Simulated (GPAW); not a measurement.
# GaNH₄: property calculation

The run: property calculation of GaNH₄ (GaH2(NH2)), SMILES [H][Ga]([H])[NH2]. Method and program: PBE/real-space grid, RKS, scalar-relativistic datasets (GPAW 26.7.0).

Some settings of this run were made unusual or wrong on purpose. The geometry comes from this level: GFN2-xTB.

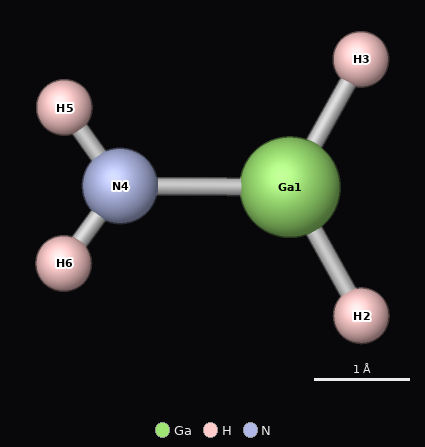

Figure 1. The structure (ball-and-stick view, seen on its broad side; atoms are numbered from 1 in the order of the input). Sticks mark near contacts.

**Input file (run.py)**
```python
import numpy as np
from ase.io import read
from ase.units import Debye
from gpaw import GPAW

system = read("mol.xyz")
system.center(vacuum=4.5)

gpaw_calc = GPAW(mode="fd",
                 h=0.2,
                 convergence={"energy": 0.5, "density": 0.5, "eigenstates": 1.0},
                 maxiter=89,
                 xc="PBE",
                 txt="-")
system.calc = gpaw_calc

energy = system.get_potential_energy()
print(f"Energy = {energy:.5f} eV")
forces = system.get_forces()
print("Forces (eV/Ang)")
for symbol, f in zip(system.symbols, forces):
    print(f'{symbol:2} {f[0]:9.4f} {f[1]:9.4f} {f[2]:9.4f}')
dipole = system.get_dipole_moment() / Debye
print(f"Dipole = {np.linalg.norm(dipole):.3f} D")
homo, lumo = gpaw_calc.get_homo_lumo()
print(f"HOMO = {homo:.3f} eV")
print(f"LUMO = {lumo:.3f} eV")
print(f"Gap = {lumo - homo:.3f} eV")
```

**File mol.xyz**
```
6

Ga     0.424050     0.733460     0.007650
H      1.890040     0.754090     0.501460
H     -0.291350     2.018260    -0.474150
N     -0.478200    -0.825800    -0.001250
H     -1.435720    -0.951110    -0.308080
H     -0.108820    -1.728900     0.274370
```

Machine: 1 thread of Arm Neoverse V1, 24 GiB of memory available, shared host.

Launched with:
```bash
OMP_NUM_THREADS=1 python run.py
```

**Log**
```
__  _  _
 | _ |_)|_||  |
 |__||  | ||/\| - 26.7.0

units:  Angstrom and eV
cores:  1
OpenMP: False

Versions:
  Python: 3.12.14
  ASE:    3.29.0
  Numpy:  2.5.5
  Scipy:  1.18.1
  Libxc:  7.0.0

        _gpaw.cpython-312-aarch64-linux-gnu.so

Input parameters:
  mode=FD(),
  convergence={'energy': 0.5, 'density': 0.5, 'eigenstates': 1.0},
  h=0.2,
  maxiter=89,
  xc=XC(name='PBE')

Diagonalizing LCAO Hamiltonian
Converting LCAO to fd mode
         .-----------------------------.
        /|                             |
       / |                             |
      /  |                             |
     /   |                             |
    /    |                             |
   /     |                             |
  /      |                             |
 *       |                             |
 |       |          H   H              |
 |       |           Ga                |
 |       |     H  H                    |
 |       .-----------------------------.
 |      /                             /
 |     /                             /
 |    /                             /
 |   /                             /
 |  /                             /
 | /                             /
 |/                             /
 *-----------------------------*

Atoms  # Å, Bohr magnetons
|   | symbol |        x |        y |        z |    initial magnetic moments |
|---|--------|----------|----------|----------|-----------------------------|
| 0 |     Ga | 6.359770 | 6.962360 | 4.981800 | ( 0.0000,  0.0000,  0.0000) |
| 1 |      H | 7.825760 | 6.982990 | 5.475610 | ( 0.0000,  0.0000,  0.0000) |
| 2 |      H | 5.644370 | 8.247160 | 4.500000 | ( 0.0000,  0.0000,  0.0000) |
| 3 |      N | 5.457520 | 5.403100 | 4.972900 | ( 0.0000,  0.0000,  0.0000) |
| 4 |      H | 4.500000 | 5.277790 | 4.666070 | ( 0.0000,  0.0000,  0.0000) |
| 5 |      H | 5.826900 | 4.500000 | 5.248520 | ( 0.0000,  0.0000,  0.0000) |

Unit cell  # Å
| periodic |         x |         y |        z |   lengths |    angles |
|----------|-----------|-----------|----------|-----------|-----------|
|       no | 12.325760 |  0.000000 | 0.000000 | 12.325760 | 90.000000 |
|       no |  0.000000 | 12.747160 | 0.000000 | 12.747160 | 90.000000 |
|       no |  0.000000 |  0.000000 | 9.975610 |  9.975610 | 90.000000 |

Number of symmetries: 1
Symmetry operations  # r_c * U_cc + t_c -> r_c
|   | kind |            matrix            |
|---|------|------------------------------|
| 0 |  E   |  1, 0, 0,  0, 1, 0,  0, 0, 1 |

BZ-sampling:
  Number of BZ points: 1
  Number of IBZ points: 1

  Monkhorst-Pack size: [1, 1, 1]
  Monkhorst-Pack shift: [0, 0, 0]

K-points  # in reciprocal-cell coordinates
|   |                                coordinates |     weight |
|---|--------------------------------------------|------------|
| 0 | (  0.00000000,   0.00000000,   0.00000000) | 1.00000000 |

Uniform wave function grid shape: (np.int64(59), np.int64(63), np.int64(47))
Spin-components: 1 (collinear spins)
Bands:           12
Projectors:      22
Spin-degeneracy: 2
Datatype:        float64

  Storage: CPU
  Wave functions: 16_771_104 bytes (16_771_104 per core)

Parallelization:
  kpt:    1
  domain: 1
  band:   1

Density:
  Valence electrons: 12.0
  Components: 1
  Grid points: [60 64 48]
  Charge: 0.0  # |e|

Potential:
  Grid points: [60 64 48]

species:
  Ga:
    name:    Gallium
    Z:       31.0
    valence: 3
    core:    28
    charge:  0.0  # [|e|]
    file:    Ga.PBE.gz
    compensation charges:
      type: gauss
      rc: 0.37  # [Å]
      lmax: 2
    cutoffs:
      filter: 2.06  # [Å]
      core: 4.17  # [Å]
    projectors
    | kind |    occ | energy [eV] | rcut [Å] |
    |------|--------|-------------|----------|
    |   4s |  2.000 |      -8.945 |    1.164 |
    |   4p |  1.000 |      -2.580 |    1.164 |
    |    s |        |      18.266 |    1.164 |
    |    p |        |      24.631 |    1.164 |
    |    d |        |       0.000 |    1.164 |

    Using partial waves for Ga as LCAO basis

  H:
    name:    Hydrogen
    Z:       1.0
    valence: 1
    core:    0
    charge:  0.0  # [|e|]
    file:    H.PBE.gz
    compensation charges:
      type: gauss
      rc: 0.15  # [Å]
      lmax: 2
    cutoffs:
      filter: 0.85  # [Å]
      core: 0.53  # [Å]
    projectors
    | kind |    occ | energy [eV] | rcut [Å] |
    |------|--------|-------------|----------|
    |   1s |  1.000 |      -6.494 |    0.476 |
    |    s |        |      20.717 |    0.476 |
    |    p |        |       0.000 |    0.476 |

    Using partial waves for H as LCAO basis

  N:
    name:    Nitrogen
    Z:       7.0
    valence: 5
    core:    2
    charge:  0.0  # [|e|]
    file:    N.PBE.gz
    compensation charges:
      type: gauss
      rc: 0.18  # [Å]
      lmax: 2
    cutoffs:
      filter: 1.11  # [Å]
      core: 0.96  # [Å]
    projectors
    | kind |    occ | energy [eV] | rcut [Å] |
    |------|--------|-------------|----------|
    |   2s |  2.000 |     -18.583 |    0.603 |
    |   2p |  3.000 |      -7.089 |    0.529 |
    |    s |        |       8.629 |    0.603 |
    |    p |        |      20.123 |    0.529 |
    |    d |        |       0.000 |    0.577 |

    Using partial waves for N as LCAO basis

Reference energy: -54416.353682  # eV

eigensolver:
  PPCG
  Converge bands: occupied
  niter=2

density mixing:
  MSR1-Mixer
  Pratt-step length: 0.05
  Maximum mixing coefficient: 0.75
  Old densities: 10
  SVD Regularization: 0.005
  Good broyden scale: 1.0
  Trust region scale: 1.0
  Backstep threshold: 4.0
  History deletion threshold: 6.0
  Fourier metric: weight=20.0, sigma=0.015

occupation numbers:
  # Zero width

FastPoissonSolver using
    Stencil: 6*3+1=19 point O(h^6) finite-difference Laplacian
    FFT axes: []
    FST axes: [np.int64(2), np.int64(0), np.int64(1)]

xc functional:
  name: PBE with 2 nearest neighbor stencil
interpolation: tri-quintic # 5. degree polynomial

Initialization done in: 1.295 s

convergence criteria:
- Maximum [total energy] change in last 3 cyles: 0.5 eV / valence electron
- Maximum integral of absolute [dens]ity change: 0.5 electrons / valence electron
- Maximum integral of absolute [eigenst]ate change: 1 eV^2 / valence electron
maximum number of iterations: 89

SCF iterations
|iter     |     time |      energy | eigst |  dens |
|---------|----------|-------------|-------|-------|
|iter:   1| 00:00:02 |  -28.086320 | +1.09 |       |
|iter:   2| 00:00:03 |  -27.313030 | -0.08c| -0.49c|
|iter:   3| 00:00:04 |  -24.628250c| +0.30 | -0.54c|
|iter:   4| 00:00:04 |  -24.549640c| +0.09 | -1.13c|
|iter:   5| 00:00:05 |  -24.522032c| -1.00c| -1.41c|

Converged in 5 steps
SCF loop duration: 3.334 s (0.667 s/step)
Energy contributions relative to reference atoms: (reference = -54416.353682)

Energy contributions:
  Kinetic:          44.144340
  Coulomb:         -45.147112
  Zero:              0.934043
  External:          0.000000
  Xc:              -24.453303
  Entropy:           0.000000
  Spinorbit:         0.000000
  ----------------------------
  Free energy:     -24.522032
  Extrapolated:    -24.522032

dipole moment: (-0.103143, -0.183745, -0.007675)  # |e|*Ang

Fermi level: -3.867
Eigenvalues  # (at kpt = [0.000, 0.000, 0.000])
| band index |      eig [eV] | occ [0-2] |
|------------|---------------|-----------|
|          0 |       -20.453 |     2.000 |
|          1 |       -11.623 |     2.000 |
|          2 |       -11.600 |     2.000 |
|          3 |        -8.486 |     2.000 |
|          4 |        -7.144 |     2.000 |
|          5 |        -6.184 |     2.000 |
|          6 |        -1.549 |     0.000 |
|          7 |        -0.640 |     0.000 |
|          8 |         0.230 |     0.000 |
|          9 |         0.802 |     0.000 |
|         10 |         1.032 |     0.000 |
|         11 |         1.963 |     0.000 |

Gap: 4.635 eV
Transition (v -> c):
  (s=0, k=0, n=5, [0.00, 0.00, 0.00]) -> (s=0, k=0, n=6, [0.00, 0.00, 0.00])
No difference between direct/indirect transitions
vacuum-level: 0.000  # V
Energy = -24.52203 eV

Forces  # eV/Ang
|        x |        y |        z |
|----------|----------|----------|
|  0.50682 |  0.90211 |  0.00189 |  # Ga   0
|  0.65012 | -0.16251 |  0.24913 |  # H    1
| -0.44606 |  0.48213 | -0.23041 |  # H    2
| -1.16823 | -2.16076 |  0.09883 |  # N    3
| -0.18630 |  0.21703 | -0.07332 |  # H    4
|  0.25127 | -0.00706 |  0.11239 |  # H    5

Force computation time: 0.045  # s
Forces (eV/Ang)
Ga    0.5068    0.9021    0.0019
H     0.6501   -0.1625    0.2491
H    -0.4461    0.4821   -0.2304
N    -1.1682   -2.1608    0.0988
H    -0.1863    0.2170   -0.0733
H     0.2513   -0.0071    0.1124
Dipole = 1.013 D
HOMO = -6.184 eV
LUMO = -1.549 eV
Gap = 4.635 eV
```

**Outcome**

```json
{"quantity": "outcome", "value": "converged"}
{"quantity": "energy relative to the program's reference atoms", "value": "−24.5220 eV"}
{"quantity": "largest force", "value": "2.458 eV/Å"}
{"quantity": "HOMO", "value": "−6.18 eV"}
{"quantity": "LUMO", "value": "−1.55 eV"}
{"quantity": "dipole moment", "value": "1.01 D"}
{"quantity": "wall time", "value": "5.3 s"}
{"quantity": "peak memory", "value": "0.44 GiB"}
```

**Diagnosis**

Some settings of this run were drawn to be unusual or wrong (conv set to {"energy": 0.5, "density": 0.5, "eigenstates": 1.0}). It converged; results that depend on the unusual settings are not reference values.
